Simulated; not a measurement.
System: Rh(111).

The structure is that after relaxation.

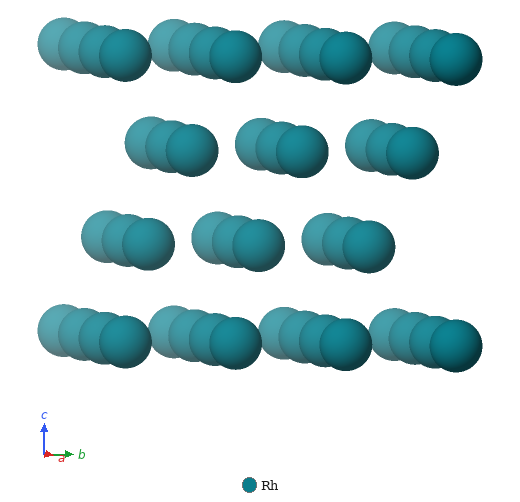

The structure (rhodium blue). 3×3×1 cells are drawn. Some periodic images of atoms are drawn too.

The cell holds 4 atoms: 4 Rh. Its edges and angles: a = 2.687 Å, b = 2.687 Å, c = 24.582 Å, α = 90.0°, β = 90.0°, γ = 60.0°. Vacuum lies along c.

```
Rh
1.0
     2.68701    0.00000    0.00000
     1.34350    2.32702    0.00000
     0.00000    0.00000   24.58179
Rh
4
Cartesian
  0.0000 0.0000 9.0000
  1.3435 0.7757 11.1939
  2.6870 1.5513 13.3841
  0.0000 0.0000 15.5738
```

Level of theory: plane-wave DFT, PBE, built-in PAW. Settings: cutoff 420 eV, 12×12×1 k-mesh, smearing width 0.1 eV, metal Rh, face 111, adsorbate I, site fcc, 4 layers, coverage 0. Values taken over the cell's volume include its vacuum.

Running mean over 2.194 Å of the planar mean; the ramp of the sawtooth is left out.

Predict the electron's electrostatic potential energy less the Fermi level against z.

In the vacuum the potential turns flat, and its height over the Fermi level, 5.17 eV, is the work function of the face beside that plateau.

The electron's electrostatic potential energy less the Fermi level by z:

```tsv
z (Å)	electron's electrostatic potential energy less the Fermi level (eV)
4	5.17
6	5.10
8	-5.57
10	-13.1
12	-13.3
14	-13.2
16	-11.5
18	4.85
20	5.17
```

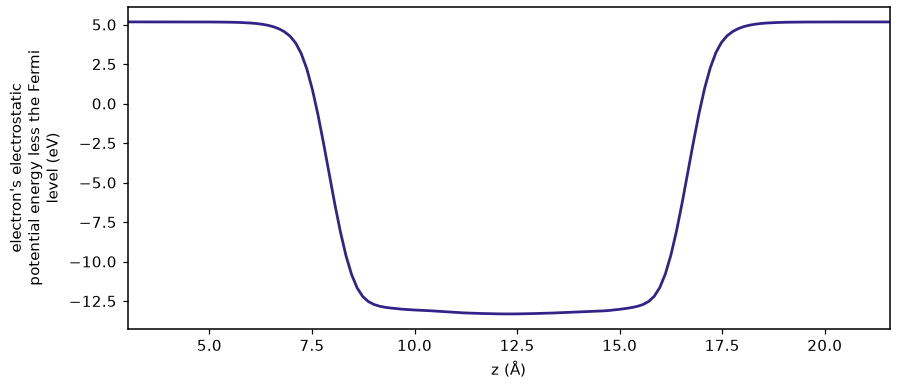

Electron's electrostatic potential energy less the Fermi level, plotted against z.

Measured cost of this study's runs, whether or not they are used above (PBE, cutoff 420 eV), all on 4 threads of Intel Xeon Platinum 8375C at 2.90GHz (Ice Lake), shared host:

| run | formula | atoms | k-mesh | wall time |
| --- | --- | --- | --- | --- |
| relaxation of atoms | Rh | 4 | 12×12×1 | 7.7 s |
| relaxation of atoms and DOS | Rh16I | 17 | 6×6×1 | 62 s |

[Logs are printed without paths, hosts, clocks, repeated set-up lines and the standing remarks that a program may print on its own settings, such as how far it seeks lower states.]

[Hosts, paths, dates, database ids (printed as entryN), source tags and the programs' standing remarks are cut or masked in the printed files.]

[Maps of the electrostatic potential energy from the program leave out the sawtooth potential of an applied field or a dipole correction, so their vacuum need not be flat; planar profiles and work functions include it.]
